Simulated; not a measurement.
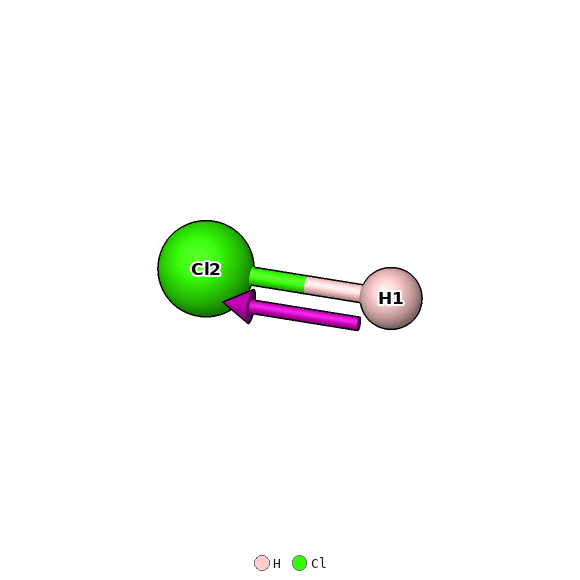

The arrows show one normal mode. Harmonic vibrations computed with RKS PBE0-D4/def2-TZVP at a stationary point of the same level.

Describe the motion.

Answer. Mostly Cl–H stretching.

Estimate its harmonic wavenumber.

Answer. 2998 cm⁻¹; it is mode 1 of 1 counted from the lowest.

Time and hardware: a run of the PBE0-D4/def2-TZVP vibrational analysis behind this (2 atoms in its input) needed 0.75 s of wall time on 8 threads of Arm Neoverse V2. The host was shared with other jobs. The program was a development build.
